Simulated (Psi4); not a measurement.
# Frequency calculation, with input and output: Br2 (part 1 of 3)

- system: Br2
- method: CAM-B3LYP/STO-3G, RKS (Psi4 1.11)

The geometry was optimised with CAM-B3LYP/STO-3G.

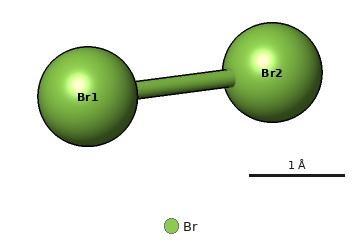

The input geometry (ball-and-stick view, seen at a tilt; atoms are numbered from 1 in the order of the input). Bond lengths as drawn: Br–Br 2.31 Å.

### Input (calc.py)
```python
import psi4

psi4.set_memory('1600 MB')
psi4.set_num_threads(1)
psi4.set_output_file('br2.out', False)

with open('br2.xyz') as f:
    atoms = ''.join(f.readlines()[2:])
molecule = psi4.geometry('0 1\n' + atoms + '')

options = {'t': 400.0, 'rotational_symmetry_number': 2, 'df_basis_scf': 'def2-universal-jkfit'}
psi4.set_options(options)

energy_value = psi4.frequency("cam-b3lyp/STO-3G", molecule=molecule)
print(f'total energy {energy_value:.8f} hartree = {energy_value * 27.211386:.5f} eV')
```

### File br2.xyz
```
2
Br2
Br     0.986519    -0.329921     0.505426
Br    -0.986519     0.329921    -0.505426
```

Launched with:
```bash
python calc.py
```

### The program's output
```
Psi4 1.11 release

         ----------------------------------------------------------
                                   FINDIF
         ----------------------------------------------------------

  Using finite-differences of gradients to determine vibrational frequencies and
  normal modes. Resulting frequencies are only valid at stationary points.
    Generating geometries for use with 3-point formula.
    Displacement size will be 5.00e-03.
    Number of atoms is 2.
    Number of irreps is 8.
    Number of SALCs is 3.
    Translations projected? 1. Rotations projected? 0.
    Index of SALCs per irrep:
      1 :  0
      2 :  1
      3 :  2
      4 :
      5 :
      6 :
      7 :
      8 :
    Number of SALCs per irrep:
      Irrep 1: 1
      Irrep 2: 1
      Irrep 3: 1
      Irrep 4: 0
      Irrep 5: 0
      Irrep 6: 0
      Irrep 7: 0
      Irrep 8: 0
    Number of geometries (including reference) is 5.
    Number of displacements per irrep:
      Irrep 1: 2
      Irrep 2: 1
      Irrep 3: 1
      Irrep 4: 0
      Irrep 5: 0
      Irrep 6: 0
      Irrep 7: 0
      Irrep 8: 0
 5 displacements needed ...

  //>>>>>>>>>>>>>>>>>>>>>>>>>>>>>>>>>>>//
  //    FiniteDifference Computations  //
  //<<<<<<<<<<<<<<<<<<<<<<<<<<<<<<<<<<<//

    -----------------------------------------------------------------------
                               Psi4 1.11 release

    h
    h
    h

    -----------------------------------------------------------------------

    Memory:     1.5 GiB
    Threads:    1
                ecpint, einsums, f̶o̶r̶t̶e̶, gauxc, gcp, g̶d̶m̶a̶, geometric, g̶p̶u̶_̶d̶f̶c̶c̶,
                i̶n̶t̶e̶g̶r̶a̶t̶o̶r̶x̶x̶, i̶p̶i̶, libefp, m̶d̶i̶, m̶p̶2̶d̶, m̶r̶c̶c̶, ooo,
                o̶p̶e̶n̶f̶e̶r̶m̶i̶o̶n̶p̶s̶i̶4̶, pcmsolver, p̶s̶i̶4̶f̶o̶c̶k̶c̶i̶, p̶s̶i̶x̶a̶s̶,
                p̶y̶e̶i̶n̶s̶u̶m̶s̶, r̶e̶s̶p̶, s̶i̶m̶i̶n̶t̶, s̶n̶s̶m̶p̶2̶,
                v̶2̶r̶d̶m̶_̶c̶a̶s̶s̶c̶f̶

gradient() will perform analytic gradient computation.

   => Loading Basis Set <=

    Name: STO-3G
    Role: ORBITAL
    Keyword: BASIS

         ---------------------------------------------------------
                                   SCF
                              RKS Reference
                        1 Threads,   1525 MiB Core
         ---------------------------------------------------------

  ==> Geometry <==

    Molecular point group: d2h
    Full point group: D_inf_h

    Geometry (in Bohr), charge = 0, multiplicity = 1:

       Center              X                  Y                   Z               Mass
    ------------   -----------------  -----------------  -----------------  -----------------
         BR           2.185493423594     0.000000000000     0.000000000000    78.918337600000
         BR          -2.185493423594    -0.000000000000     0.000000000000    78.918337600000

  Running in d2h symmetry.

  Rotational constants: A = ************  B =      0.07985  C =      0.07985 [cm^-1]
  Rotational constants: A = ************  B =   2393.91101  C =   2393.91101 [MHz]
  Nuclear repulsion =  280.257077595191902

  Charge       = 0
  Multiplicity = 1
  Electrons    = 70
  Nalpha       = 35
  Nbeta        = 35

  ==> Algorithm <==

  SCF Algorithm Type is DF.
  DIIS enabled.
  MOM disabled.
  Fractional occupation disabled.
  Guess Type is SAD.
  Energy threshold   = 1.00e-08
  Density threshold  = 1.00e-08
  Integral threshold = 1.00e-12

  ==> Primary Basis <==

  Basis Set: STO-3G
    Blend: STO-3G
    Number of shells: 16
    Number of basis functions: 36
    Number of Cartesian functions: 38
    Spherical Harmonics?: true
    Max angular momentum: 2

  ==> DFT Potential <==

   => LibXC <=

    Version 7.1.2

   => Composite Functional: CAM-B3LYP <=

    CAM-B3LYP Hyb-GGA Exchange-Correlation Functional

    Deriv               =              1
    GGA                 =           TRUE
    Meta                =          FALSE

    Exchange Hybrid     =           TRUE
    MP2 Hybrid          =          FALSE

   => Exchange Functionals <=

    0.3500         Becke 88 [omega = 0.3300]
    0.4600   Short-range recipe for B88 functional - erf [omega = 0.3300]

   => Exact (HF) Exchange <=

    0.4600            HF,LR [omega = 0.3300]
    0.1900               HF

   => Correlation Functionals <=

    0.1900   Vosko, Wilk & Nusair (VWN5)
    0.8100   Lee, Yang & Parr

   => LibXC Density Thresholds  <==

    XC_HYB_GGA_XC_CAM_B3LYP:  1.00E-14

   => Molecular Quadrature <=

    Radial Scheme          =       TREUTLER
    Pruning Scheme         =           NONE
    Nuclear Scheme         =       TREUTLER

    Blocking Scheme        =         OCTREE
    BS radius alpha        =              1
    Pruning alpha          =              1
    Radial Points          =             75
    Spherical Points       =            302
    Total Points           =          37164
    Total Blocks           =            354
    Max Points             =            253
    Max Functions          =             31
    Weights Tolerance      =       1.00E-15

   => Loading Basis Set <=

    Name: DEF2-UNIVERSAL-JKFIT
    Role: JKFIT
    Keyword: DF_BASIS_SCF

  ==> Integral Setup <==

  DFHelper Memory: AOs need 0.015 GiB; user supplied 1.095 GiB.
  SCF_SUBTYPE=INCORE selected. In-core MEM_DF algorithm will be used.
  Using in-core AOs.

  ==> MemDFJK: Density-Fitted J/K Matrices <==

    J tasked:                   Yes
    K tasked:                   Yes
    wK tasked:                  Yes
    Omega:                3.300E-01
    Memory [MiB]:              1121
    Algorithm:                 Core
    Schwarz Cutoff:           1E-12
    Mask sparsity (%):      17.7469
    Fitting Condition:        1E-10

   => Auxiliary Basis Set <=

  Basis Set: DEF2-UNIVERSAL-JKFIT
    Blend: DEF2-UNIVERSAL-JKFIT
    Number of shells: 120
    Number of basis functions: 532
    Number of Cartesian functions: 742
    Spherical Harmonics?: true
    Max angular momentum: 5

  Cached 100.0% of DFT collocation blocks in 0.023 [GiB].

  Minimum eigenvalue in the overlap matrix is 4.4965594190E-01.
  Reciprocal condition number of the overlap matrix is 2.8250335784E-01.
    Using symmetric orthogonalization.

  ==> Pre-Iterations <==

  SCF Guess: Superposition of Atomic Densities via on-the-fly atomic UHF (no occupation information).

   -------------------------
    Irrep   Nso     Nmo
   -------------------------
     Ag         9       9
     B1g        4       4
     B2g        4       4
     B3g        1       1
     Au         1       1
     B1u        4       4
     B2u        4       4
     B3u        9       9
   -------------------------
    Total      36      36
   -------------------------

  ==> Iterations <==

                           Total Energy        Delta E     RMS |[F,P]|

   @DF-RKS iter SAD: -5090.12327942356478   -5.09012e+03   0.00000e+00
   @DF-RKS iter   1: -5092.13636999834580   -2.01309e+00   9.01432e-03 DIIS/ADIIS
   @DF-RKS iter   2: -5092.14315240712767   -6.78241e-03   2.21850e-04 DIIS/ADIIS
   @DF-RKS iter   3: -5092.14315500444354   -2.59732e-06   7.18783e-06 DIIS
   @DF-RKS iter   4: -5092.14315501179044   -7.34690e-09   5.71013e-07 DIIS
   @DF-RKS iter   5: -5092.14315501183501   -4.45652e-11   6.82822e-10 DIIS
  Energy and wave function converged.

  ==> Post-Iterations <==

   Electrons on quadrature grid:
      Ntotal   =   70.0000159504 ; deviation = 1.595e-05

    Orbital Energies [Eh]
    ---------------------

    Doubly Occupied:

       1B3u -477.380437     1Ag  -477.380430     2B3u  -60.471069
       2Ag   -60.469741     3B3u  -55.654812     3Ag   -55.654775
       1B1g  -55.648868     1B2g  -55.648868     1B2u  -55.648858
       1B1u  -55.648858     4B3u   -8.054840     4Ag    -8.053546
       5B3u   -6.029649     5Ag    -6.026182     2B1g   -6.004147
       2B2g   -6.004147     2B2u   -6.003038     2B1u   -6.003038
       6B3u   -1.732120     6Ag    -1.731850     3B1u   -1.725795
       3B2u   -1.725795     3B2g   -1.725795     3B1g   -1.725795
       1Au    -1.708847     1B3g   -1.708846     7B3u   -1.708822
       7Ag    -1.708821     8Ag    -0.808565     8B3u   -0.651765
       9Ag    -0.378486     4B1u   -0.323513     4B2u   -0.323513
       4B2g   -0.241410     4B1g   -0.241410

    Virtual:

       9B3u    0.048508

    Final Occupation by Irrep:
             Ag   B1g   B2g   B3g    Au   B1u   B2u   B3u
    DOCC [     9,    4,    4,    1,    1,    4,    4,    8 ]
    NA   [     9,    4,    4,    1,    1,    4,    4,    8 ]
    NB   [     9,    4,    4,    1,    1,    4,    4,    8 ]

  @DF-RKS Final Energy: -5092.14315501183501

   => Energetics <=

    Nuclear Repulsion Energy =            280.2570775951919018
    One-Electron Energy =               -7681.6913900293402548
    Two-Electron Energy =                2453.1081127156999173
    DFT Exchange-Correlation Energy =    -143.8169552933863429
    Empirical Dispersion Energy =           0.0000000000000000
    VV10 Nonlocal Energy =                  0.0000000000000000
    Total Energy =                      -5092.1431550118350060

Computation Completed

Properties will be evaluated at   0.000000,   0.000000,   0.000000 [a0]

Properties computed using the SCF density matrix

 Multipole Moments:

 ------------------------------------------------------------------------------------
     Multipole            Electronic (a.u.)      Nuclear  (a.u.)        Total (a.u.)
 ------------------------------------------------------------------------------------

 L = 1.  Multiply by 2.5417464519 to convert [e a0] to [Debye]
 Dipole X            :          0.0000000            0.0000000            0.0000000
 Dipole Y            :          0.0000000            0.0000000            0.0000000
 Dipole Z            :          0.0000000            0.0000000            0.0000000
 Magnitude           :                                                    0.0000000

 ------------------------------------------------------------------------------------

	total time  =          2 seconds =       0.03 minutes

         ------------------------------------------------------------
                                   SCF GRAD
         ------------------------------------------------------------

  ==> Geometry <==

    Molecular point group: d2h
    Full point group: D_inf_h

    Geometry (in Bohr), charge = 0, multiplicity = 1:

       Center              X                  Y                   Z               Mass
    ------------   -----------------  -----------------  -----------------  -----------------
         BR           2.185493423594     0.000000000000     0.000000000000    78.918337600000
         BR          -2.185493423594    -0.000000000000     0.000000000000    78.918337600000

  Nuclear repulsion =  280.257077595191902

  ==> Basis Set <==

  Basis Set: STO-3G
    Blend: STO-3G
    Number of shells: 16
    Number of basis functions: 36
    Number of Cartesian functions: 38
    Spherical Harmonics?: true
    Max angular momentum: 2

  ==> DFJKGrad: Density-Fitted SCF Gradients <==

    Gradient:                    1
    J tasked:                  Yes
    K tasked:                  Yes
    wK tasked:                 Yes
    Omega:               3.300E-01
    Integrals threads:           1
    Memory [MiB]:             1144
    Schwarz Cutoff:          1E-12
    Fitting Condition:       1E-10

   => Auxiliary Basis Set <=

  Basis Set: DEF2-UNIVERSAL-JKFIT
    Blend: DEF2-UNIVERSAL-JKFIT
    Number of shells: 120
    Number of basis functions: 532
    Number of Cartesian functions: 742
    Spherical Harmonics?: true
    Max angular momentum: 5

   => Molecular Quadrature <=

    Radial Scheme          =       TREUTLER
    Pruning Scheme         =           NONE
    Nuclear Scheme         =       TREUTLER

    Blocking Scheme        =         OCTREE
    BS radius alpha        =              1
    Pruning alpha          =              1
    Radial Points          =             75
    Spherical Points       =            302
    Total Points           =          37164
    Total Blocks           =            354
    Max Points             =            253
    Max Functions          =             31
    Weights Tolerance      =       1.00E-15

  -Total Gradient:
     Atom            X                  Y                   Z
    ------   -----------------  -----------------  -----------------
       1        0.000031943755     0.000000000000     0.000000000000
       2       -0.000031943755    -0.000000000000     0.000000000000

	total time  =          1 seconds =       0.02 minutes

    Psi4 run time: 0:00:02.12

    -----------------------------------------------------------------------
                               Psi4 1.11 release

    h
    h
    h

    -----------------------------------------------------------------------

    Memory:     1.5 GiB
    Threads:    1
                ecpint, einsums, f̶o̶r̶t̶e̶, gauxc, gcp, g̶d̶m̶a̶, geometric, g̶p̶u̶_̶d̶f̶c̶c̶,
                i̶n̶t̶e̶g̶r̶a̶t̶o̶r̶x̶x̶, i̶p̶i̶, libefp, m̶d̶i̶, m̶p̶2̶d̶, m̶r̶c̶c̶, ooo,
                o̶p̶e̶n̶f̶e̶r̶m̶i̶o̶n̶p̶s̶i̶4̶, pcmsolver, p̶s̶i̶4̶f̶o̶c̶k̶c̶i̶, p̶s̶i̶x̶a̶s̶,
                p̶y̶e̶i̶n̶s̶u̶m̶s̶, r̶e̶s̶p̶, s̶i̶m̶i̶n̶t̶, s̶n̶s̶m̶p̶2̶,
                v̶2̶r̶d̶m̶_̶c̶a̶s̶s̶c̶f̶

gradient() will perform analytic gradient computation.

  ==> Geometry <==

    Molecular point group: d2h
    Full point group: D_inf_h

    Geometry (in Bohr), charge = 0, multiplicity = 1:
```

Run time: the Psi4 run behind this (2 atoms in its input) needed 12 s of wall time on one thread of Intel Xeon Platinum 8223CL (Skylake/Cascade Lake). The host was shared with other jobs, which can slow a run.
